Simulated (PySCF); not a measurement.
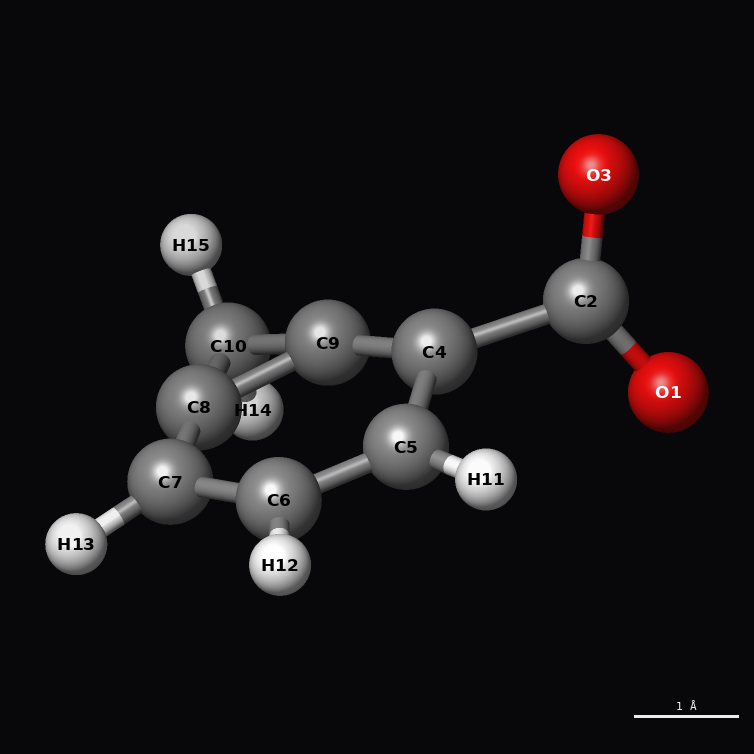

Atoms carry their numbers in the input. The species has charge −1 and is a spin singlet. Geometry: a frame of a GFN2-xTB molecular-dynamics simulation, not a minimum.

What are the angles C2–C4–C5, C2–C4–C9, O3–C2–C4, C4–C5–H11, C5–C4–C9, C5–C6–C7, C6–C5–H11, C6–C7–H13, C7–C8–C9, C8–C7–H13, C8–C9–C10, C8–C10–H15?

```
     angle  degrees
  C2–C4–C5    117.3
  C2–C4–C9    128.3
  O3–C2–C4    113.1
 C4–C5–H11    120.6
  C5–C4–C9    112.9
  C5–C6–C7    122.1
 C6–C5–H11    117.4
 C6–C7–H13    114.2
  C7–C8–C9    122.4
 C8–C7–H13    128.7
 C8–C9–C10     61.5
C8–C10–H15    116.2
```

Cost: the PBE0/pcSseg-1 NMR shielding run behind this (15 atoms in its input) needed 79 s (wall time) on one thread (processor not recorded).
